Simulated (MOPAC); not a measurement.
**C3H9ClGeO (SMILES C[CH2][GeH]([Cl])[O]C) at AM1**

Aim: the adiabatic ionisation energy of C3H9ClGeO at AM1, from 2 runs. 

The calculation is run with MOPAC 23.2.5.

7 further runs of the same task are left out: 1 that didn't finish, 6 set aside as unsound or not needed.

## 1. Starting point

The species is C3H9ClGeO (15 atoms), meant as a singlet with charge 0. As SMILES, `C[CH2][GeH]([Cl])[O]C`. All atoms were displaced at random from a relaxed shape. The run starts from this shape.

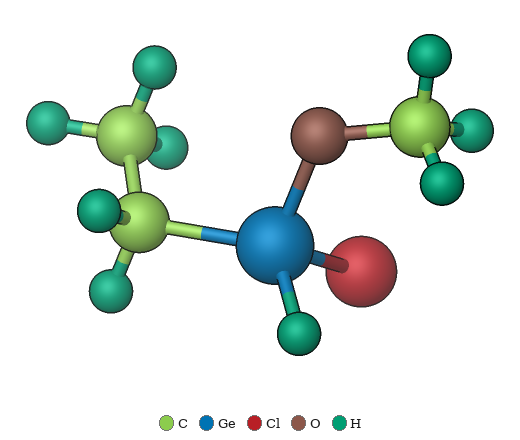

Viewed from a chosen angle; carbon green, germanium blue, chlorine red, oxygen brown, hydrogen teal.

## 2. A structure relaxation at AM1

Contents of run.mop:

```
AM1 BONDS DISP GRADIENTS GNORM=0.02 CYCLES=300 AUX(PRECISION=6) THREADS=1
C3H9ClGeO charge 0

C -2.189414 1 -0.431332 1 -0.079414 1
C -1.200127 1 -0.753791 1 0.999223 1
Ge 0.624675 1 -0.575983 1 0.418445 1
Cl 0.955605 1 -1.911733 1 -1.291229 1
O 0.820495 1 1.059529 1 -0.165972 1
C 2.038317 1 1.486581 1 -0.743860 1
H -2.071180 1 0.585052 1 -0.450538 1
H -3.225128 1 -0.517001 1 0.284705 1
H -2.086893 1 -1.108608 1 -0.936407 1
H -1.304342 1 -1.755204 1 1.398698 1
H -1.306893 1 -0.078522 1 1.863311 1
H 1.753376 1 -0.908376 1 1.417400 1
H 2.888811 1 1.356098 1 -0.071678 1
H 1.961590 1 2.535019 1 -0.965155 1
H 2.269500 1 0.953153 1 -1.695053 1
```

Run with:

```
$ mopac run.mop
```

run.out:

```text
MOPAC v23.2.5
AM1 CALCULATION RESULTS
[...]
 *  GNORM      - EXIT WHEN GRADIENT NORM DROPS BELOW 0.020
[...]
           Empirical Formula: C3 H9 O Ge Cl  =    15 atoms
      MOLECULAR POINT GROUP   :   C1
[...]
 CYCLE:     1 TIME:   0.008 TIME LEFT:  2.00D  GRAD.:   170.596 HEAT: -100.2037
[...]
 CYCLE:   168 TIME:   0.008 TIME LEFT:  2.00D  GRAD.:     0.038 HEAT: -111.9056
[...]
     SCF FIELD WAS ACHIEVED
[...]
                              SUM =       -111.90558 KCAL/MOL = FINAL HEAT OF FORMATION
          TOTAL ENERGY            =      -1287.16096 EV
          ELECTRONIC ENERGY       =      -4443.76285 EV
          CORE-CORE REPULSION     =       3156.60189 EV
          COSMO AREA              =        158.00 SQUARE ANGSTROMS
          COSMO VOLUME            =        156.50 CUBIC ANGSTROMS
          GRADIENT NORM           =          0.03802          =       0.00982 PER ATOM
          IONIZATION POTENTIAL    =         10.753551 EV
          HOMO LUMO ENERGIES (EV) =        -10.754 -0.576
          NO. OF FILLED LEVELS    =         19
          MOLECULAR WEIGHT        =        169.1465         POINT GROUP:  C1
[...]
              NET ATOMIC CHARGES AND DIPOLE CONTRIBUTIONS
  ATOM NO.   TYPE          CHARGE      No. of ELECS.   s-Pop       p-Pop
    1          C          -0.211004        4.2110     1.21881     2.99219
    2          C          -0.392632        4.3926     1.25781     3.13482
    3         Ge           1.006871        2.9931     0.81578     2.17735
    4         Cl          -0.376081        7.3761     1.98292     5.39316
    5          O          -0.476423        6.4764     1.89012     4.58630
    6          C          -0.065720        4.0657     1.23066     2.83506
    7          H           0.093007        0.9070     0.90699
    8          H           0.078638        0.9214     0.92136
    9          H           0.079971        0.9200     0.92003
   10          H           0.091680        0.9083     0.90832
   11          H           0.092466        0.9075     0.90753
   12          H          -0.127718        1.1277     1.12772
[...]
 DIPOLE           X         Y         Z       TOTAL
 POINT-CHG.     0.660     0.406     2.368     2.492
 HYBRID        -0.177     0.022    -0.339     0.383
 SUM            0.482     0.428     2.030     2.130
[...]
 * JOB ENDED NORMALLY *
[...]
```

Wall time 0.93 s (1 thread of AMD EPYC 7R43 (Zen 3), shared host).

Steps, from the record of the run:

| step | energy from the first frame kept (eV) | largest force (eV/Å) |
| --- | --- | --- |
| 0 | 0.0000 | 4.7293 |
| 7 | -0.4799 | 0.3247 |
| 14 | -0.4940 | 0.2267 |
| 21 | -0.5034 | 0.0230 |
| 28 | -0.5044 | 0.0276 |
| 35 | -0.5051 | 0.0122 |
| 42 | -0.5055 | 0.0165 |
| 49 | -0.5058 | 0.0113 |
| 56 | -0.5061 | 0.0223 |
| 63 | -0.5064 | 0.0494 |
| 70 | -0.5063 | 0.1000 |
| 77 | -0.5066 | 0.0615 |
| 84 | -0.5070 | 0.0212 |
| 91 | -0.5070 | 0.0278 |
| 98 | -0.5072 | 0.0109 |
| 105 | -0.5073 | 0.0117 |
| 112 | -0.5072 | 0.0447 |
| 119 | -0.5074 | 0.0019 |
| 126 | -0.5074 | 0.0024 |
| 133 | -0.5074 | 0.0013 |
| 140 | -0.5074 | 0.0041 |
| 147 | -0.5074 | 0.0013 |
| 154 | -0.5074 | 0.0022 |
| 161 | -0.5074 | 0.0185 |
| 167 | -0.5074 | 0.0010 |

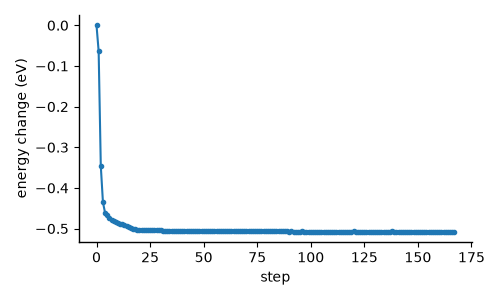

Energy along the run.

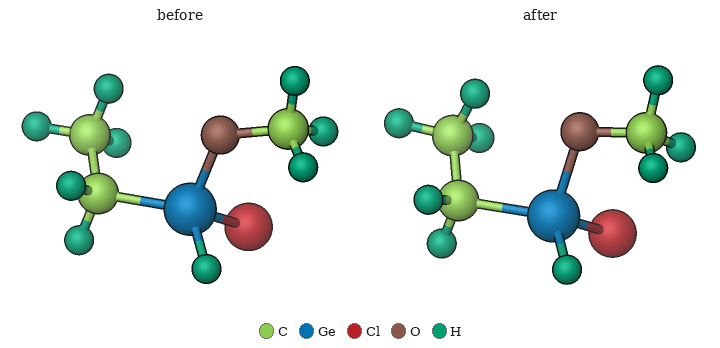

Before and after, at one scale.

After the run. Bond lengths: C1–C2 1.492 Å, C2–Ge3 1.990 Å, Ge3–Cl4 2.142 Å, Ge3–O5 1.875 Å, O5–C6 1.391 Å, C1–H7 1.120 Å, C1–H8 1.119 Å, C1–H9 1.119 Å, C2–H10 1.111 Å, C2–H11 1.112 Å, Ge3–H12 1.545 Å, C6–H13 1.122 Å, C6–H14 1.123 Å, C6–H15 1.122 Å. Some angles: C1–C2–Ge3 109.4°, C2–Ge3–Cl4 109.7°, C2–Ge3–O5 102.5°, Cl4–Ge3–O5 106.0°, Ge3–O5–C6 110.8°, C1–C2–H10 111.7°, C1–C2–H11 111.3°, Ge3–C2–H10 108.1°, Ge3–C2–H11 107.3°, C2–C1–H7 110.7°.

## 3. The doublet cation: a structure relaxation at AM1

Contents of c3h9clgeo.mop:

```
DOUBLET DISP UHF GNORM=0.05 CHARGE=1 CYCLES=300 AM1 AUX(PRECISION=6) THREADS=1
C3H9ClGeO

C     -2.135202 +1    -0.287454 +1    -0.036091 +1
C     -1.220023 +1    -0.832748 +1     1.008450 +1
Ge     0.666309 +1    -0.631275 +1     0.405782 +1
Cl     1.033221 +1    -1.921067 +1    -1.264793 +1
O      0.689901 +1     1.115301 +1    -0.276079 +1
C      1.955849 +1     1.445413 +1    -0.747686 +1
H     -1.858489 +1     0.766628 +1    -0.294978 +1
H     -3.193252 +1    -0.289871 +1     0.328590 +1
H     -2.092435 +1    -0.902828 +1    -0.969379 +1
H     -1.408052 +1    -1.911838 +1     1.196943 +1
H     -1.322370 +1    -0.276659 +1     1.965512 +1
H      1.764092 +1    -0.776567 +1     1.482622 +1
H      2.709482 +1     1.444967 +1     0.084072 +1
H      1.866299 +1     2.483416 +1    -1.167695 +1
H      2.286455 +1     0.744753 +1    -1.559231 +1
```

Run with:

```
$ mopac c3h9clgeo.mop
```

c3h9clgeo.out:

```text
MOPAC v23.2.5
AM1 CALCULATION RESULTS
[...]
 *  GNORM      - EXIT WHEN GRADIENT NORM DROPS BELOW 0.050
[...]
           Empirical Formula: C3 H9 O Ge Cl  =    15 atoms
      MOLECULAR POINT GROUP   :   C1
[...]
 CYCLE:     1 TIME:   0.008 TIME LEFT:  2.00D  GRAD.:   149.815 HEAT:  124.4937
[...]
 CYCLE:   139 TIME:   0.008 TIME LEFT:  2.00D  GRAD.:     0.049 HEAT:  108.6597
[...]
     SCF FIELD WAS ACHIEVED
[...]
                              SUM =        108.65968 KCAL/MOL = FINAL HEAT OF FORMATION
          TOTAL ENERGY            =      -1277.59635 EV
          ELECTRONIC ENERGY       =      -4418.21714 EV
          CORE-CORE REPULSION     =       3140.62080 EV
          COSMO AREA              =        159.40 SQUARE ANGSTROMS
          COSMO VOLUME            =        158.95 CUBIC ANGSTROMS
          GRADIENT NORM           =          0.04887          =       0.01262 PER ATOM
          IONIZATION POTENTIAL    =         15.499306 EV
          ALPHA SOMO LUMO (EV)    =        -15.499 -6.689
          BETA  SOMO LUMO (EV)    =        -15.683 -8.365
          NO. OF ALPHA ELECTRONS  =         19
          NO. OF BETA  ELECTRONS  =         18
          MOLECULAR WEIGHT        =        169.1465         POINT GROUP:  C1
[...]
              NET ATOMIC CHARGES AND DIPOLE CONTRIBUTIONS
  ATOM NO.   TYPE          CHARGE      No. of ELECS.   s-Pop       p-Pop
    1          C          -0.282913        4.2829     1.22731     3.05561
    2          C          -0.231383        4.2314     1.30005     2.93133
    3         Ge           1.170227        2.8298     0.86540     1.96438
    4         Cl          -0.232504        7.2325     1.98354     5.24896
    5          O          -0.464077        6.4641     1.87942     4.58465
    6          C          -0.074766        4.0748     1.24181     2.83295
    7          H           0.156258        0.8437     0.84374
    8          H           0.198046        0.8020     0.80195
    9          H           0.147984        0.8520     0.85202
   10          H           0.165610        0.8344     0.83439
   11          H           0.157920        0.8421     0.84208
   12          H          -0.034490        1.0345     1.03449
[...]
 DIPOLE           X         Y         Z       TOTAL
 POINT-CHG.    -1.161     2.099     4.860     5.419
 HYBRID        -0.737     0.310    -0.012     0.799
 SUM           -1.898     2.409     4.847     5.736
[...]
                    (S**2)  =    0.761330
[...]
 * JOB ENDED NORMALLY *
[...]
```

It took 1.4 s on 1 thread of AMD EPYC 7R43 (Zen 3), shared host.

The path in brief:

| step | energy from the first frame kept (eV) | largest force (eV/Å) |
| --- | --- | --- |
| 0 | 0.0000 | 4.8896 |
| 6 | -0.5653 | 0.3667 |
| 12 | -0.5928 | 0.1468 |
| 18 | -0.6112 | 0.1135 |
| 24 | -0.6149 | 0.0877 |
| 30 | -0.6213 | 0.0599 |
| 36 | -0.6253 | 0.0142 |
| 42 | -0.6257 | 0.0250 |
| 48 | -0.6262 | 0.0110 |
| 54 | -0.6280 | 0.1098 |
| 60 | -0.6351 | 0.1691 |
| 66 | -0.6415 | 0.0436 |
| 72 | -0.6599 | 0.1230 |
| 78 | -0.6683 | 0.0809 |
| 84 | -0.6767 | 0.2268 |
| 90 | -0.6804 | 0.0266 |
| 96 | -0.6835 | 0.0978 |
| 102 | -0.6855 | 0.0259 |
| 108 | -0.6862 | 0.0293 |
| 114 | -0.6865 | 0.0121 |
| 120 | -0.6865 | 0.0145 |
| 126 | -0.6866 | 0.0039 |
| 132 | -0.6866 | 0.0046 |
| 138 | -0.6866 | 0.0009 |

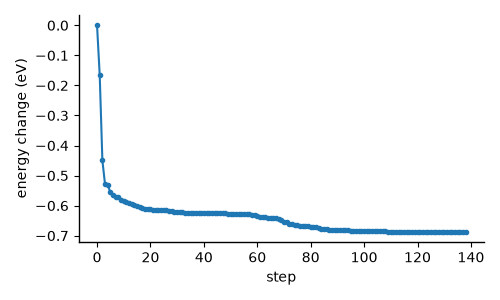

Energy along the run.

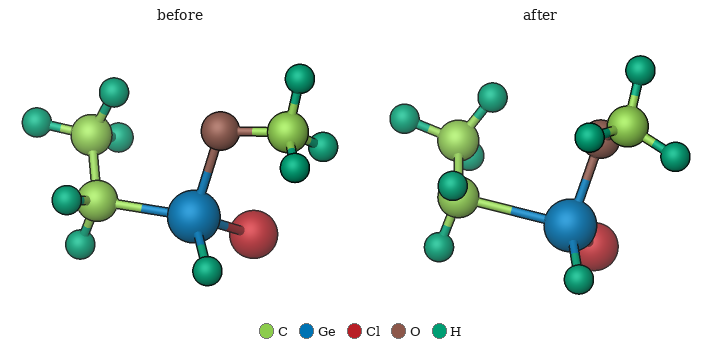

Before and after, at one scale.

After the run. Bond lengths: C1–C2 1.449 Å, C2–Ge3 2.272 Å, Ge3–Cl4 2.105 Å, Ge3–O5 1.828 Å, O5–C6 1.398 Å, C1–H7 1.125 Å, C1–H8 1.141 Å, C1–H9 1.122 Å, C2–H10 1.110 Å, C2–H11 1.110 Å, Ge3–H12 1.557 Å, C6–H13 1.120 Å, C6–H14 1.127 Å, C6–H15 1.122 Å. Some angles: C1–C2–Ge3 103.5°, C2–Ge3–Cl4 101.4°, C2–Ge3–O5 95.8°, Cl4–Ge3–O5 106.8°, Ge3–O5–C6 117.3°, C1–C2–H10 118.5°, C1–C2–H11 118.2°, Ge3–C2–H10 98.0°, Ge3–C2–H11 94.6°, C2–C1–H7 113.7°.

## 4. Outcome

At AM1:

```
                                                               quantity            value
                                    run 1, AM1: total energy at the end     -47.30229 Eh
                                              run 1, AM1: dipole moment           2.13 D
                                                run 1, AM1: HOMO energy        -10.75 eV
                                                run 1, AM1: LUMO energy         -0.58 eV
                                              run 1, AM1: HOMO–LUMO gap         10.18 eV
                                          run 1, AM1: heat of formation  -111.9 kcal/mol
                                doublet cation: total energy at the end     -46.95080 Eh
                             doublet cation: HOMO energy (over α and β)        -15.50 eV
                             doublet cation: LUMO energy (over α and β)         -8.37 eV
                                      doublet cation: heat of formation   108.7 kcal/mol
                                                   doublet cation: ⟨S²⟩            0.761
adiabatic ionisation energy (to the doublet cation, no zero-point term)         9.565 eV
```

What this shows: The adiabatic ionisation energy (to the doublet cation, no zero-point term) is 9.56 eV (923 kJ/mol). The optimisation (run 1, AM1) took 167 steps and changed the energy by -0.507 eV. The optimisation (doublet cation) took 138 steps and changed the energy by -0.687 eV.
